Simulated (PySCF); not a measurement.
## EPR calculation, with input and output: C₂H₇F₃NSi₂

C₂H₇F₃NSi₂, multiplicity 2, computed with UKS B3LYP, pcH-1 on C F H N Si, non-relativistic, mean-field spin-orbit, GIAO (PySCF 2.14.0).

It belongs to a series of runs on one base structure; here: H removed from Si.

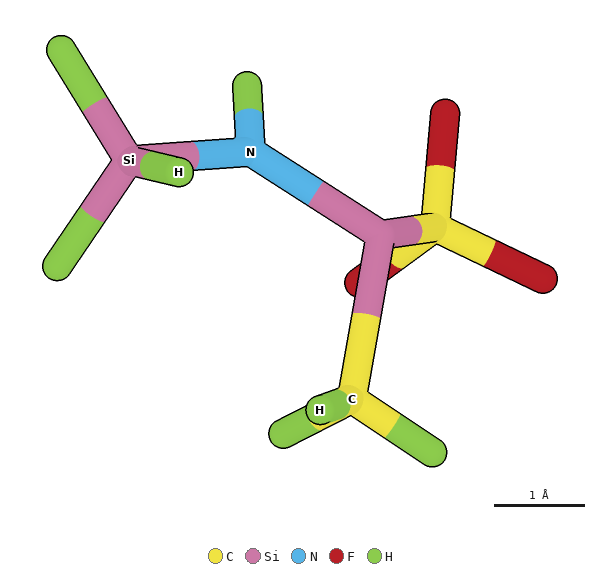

Figure 1. The structure as given in the input (stick view, seen at a tilt). Bond lengths as drawn: C–F 1.35 Å, C–H 1.08 to 1.09 Å, C–Si 1.90 to 1.97 Å, H–N 1.01 Å, H–Si 1.46 Å and N–Si 1.72 to 1.75 Å.

Input:
```
{"job": {"kind": "epr", "basis": "pcH-1"}, "charge": 0, "multiplicity": 2}
C     -0.832996     1.682880     0.118902
Si    -0.620076    -0.106719     0.712926
N      0.886220    -0.787985     0.226137
Si     2.453993    -0.021719     0.233539
C     -1.912747    -1.194512    -0.290589
F     -3.192587    -0.911132     0.020153
F     -1.810478    -1.022942    -1.629486
F     -1.756297    -2.518495    -0.078544
H     -1.841007     2.046020     0.298249
H     -0.139578     2.344883     0.626642
H     -0.635497     1.743898    -0.950480
H      0.874754    -1.764133    -0.027540
H      3.430405    -1.102480     0.139467
H      2.551503     0.891980    -0.907383
H      2.539976     0.728446     1.486095
```

The first line tells a small driver script what to run in PySCF; the rest is the geometry in Å.

Run as:
```bash
OMP_NUM_THREADS=1 python <driver script> task.json out
```

What the program printed:
```
UKS, coarse grid
  cycle   1  E = -1013.56343918  |g| = 7.48e-01
  cycle   2  E = -1013.24046587  |g| = 1.22e+00
  cycle   3  E = -1013.75079290  |g| = 9.13e-02
  cycle   4  E = -1013.75305342  |g| = 6.28e-02
  cycle   5  E = -1013.75475981  |g| = 1.39e-02
  cycle   6  E = -1013.75483140  |g| = 3.79e-03
  cycle   7  E = -1013.75483792  |g| = 1.32e-03
  cycle   8  E = -1013.75483884  |g| = 4.39e-04
UKS, final grid
  cycle   1  E = -1013.75479235  |g| = 5.41e-04
  cycle   2  E = -1013.75479224  |g| = 7.88e-04
  cycle   3  E = -1013.75479247  |g| = 9.19e-05
  cycle   4  E = -1013.75479247  |g| = 2.61e-05
E = -1013.75479247 Eh   <S^2> = 0.7517 (exact 0.7500)
g shifts (ppm)      1          2          3
  rmc          -170       -170       -170
  gc             93         32         89
  oz_so        -445         12       1133
  total        -523       -126       1052
hyperfine (MHz)  atom isotope    a_iso     a_fc   dipolar eigenvalues
    0   13C      66.27      66.27     -7.71     -7.21     14.91
    1  29Si    -623.34    -624.25   -138.87     68.97     69.90
    2   14N      17.31      17.30     -7.12     -6.67     13.80
    3  29Si       4.86       4.86     -0.97      0.20      0.77
    4   13C      80.88      80.90     -6.00     -5.55     11.55
    5   19F      -6.95      -6.89     -6.83     -3.44     10.27
    6   19F      78.77      78.58    -41.52    -40.21     81.73
    7   19F      -9.25      -9.20     -5.60     -2.29      7.89
    8    1H      -5.27      -5.27     -5.35     -2.14      7.49
    9    1H      -2.66      -2.66     -5.43     -2.78      8.21
   10    1H      44.31      44.31     -5.00     -0.03      5.03
   11    1H      -8.32      -8.35     -8.55     -2.82     11.38
   12    1H      -0.99      -0.99     -1.36     -1.06      2.41
   13    1H       8.85       8.84     -1.23     -0.97      2.19
   14    1H       3.62       3.62     -1.91     -1.40      3.32
```

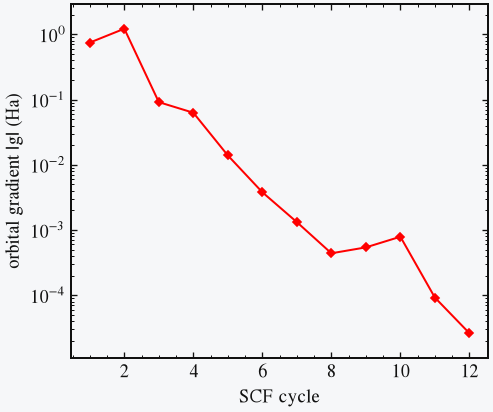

Figure 2. Convergence of the self-consistent field: orbital gradient |g| against the SCF cycle. All cycles printed in the log are drawn one after another.

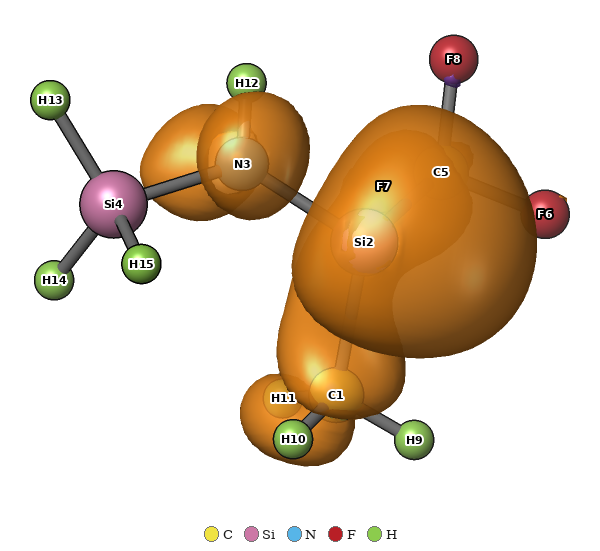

Figure 3. Isosurfaces of the spin density (α minus β) at +0.01 (orange) and −0.01 e/Å³ (purple), seen at a tilt. The unpaired spin (1 electron) lies mostly on Si2 (about 0.7), N3 (about 0.1) and C1 (about 0.1), in electrons by Hirshfeld's partition.

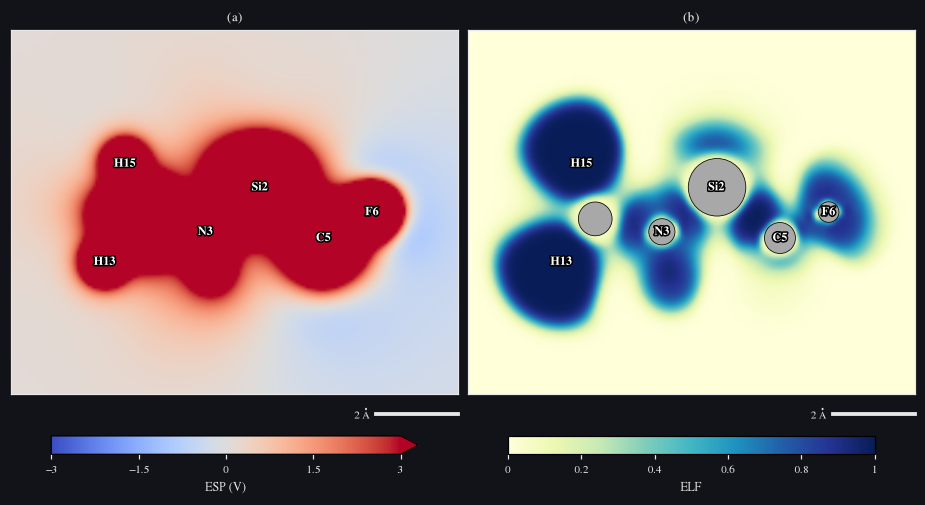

Figure 4. (a) molecular electrostatic potential; (b) electron localisation function on the plane of atoms N3, Si2 and C5. Grey discs, where drawn, cover atomic cores. Atoms in the plane: Si, N, C, F and H. C–F (1.35 Å): the ELF peaks at about 0.85 between the atoms, which marks a polar covalent bond. C–Si (1.97 Å): the ELF peaks at about 1 between the atoms (a covalent bond).

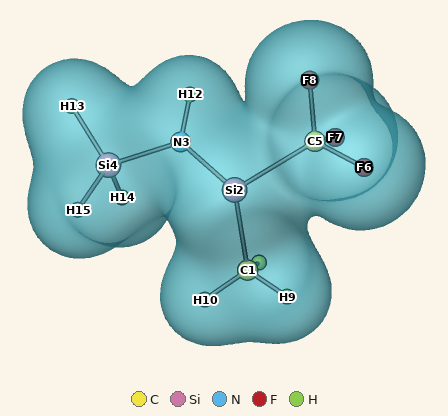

Figure 5. Isosurface of the total electron density at 0.05 e/Å³ (cyan), seen at a tilt. At this value the surface is in one piece. On the grid the lowest density along these lines, outside the cores, is 1.9 e/Å³ (C–F, 1.35 Å), 0.91 e/Å³ (Si–N, 1.72 Å), 0.79 e/Å³ (C–Si, 1.90 Å) and 2.3 e/Å³ (N–H, 1.01 Å).

Results in brief:

| quantity | value |
| --- | --- |
| outcome | converged |
| total energy | −1013.754792 hartree |
| ⟨S²⟩ | 0.752 |
| isotropic g | 2.0025 |
| hardware | 1 CPU thread, shared host |
| wall time | 2.6 min |
| peak memory | 0.99 GiB |

Hardware: one thread of Arm Neoverse N1. The machine was shared with other jobs.
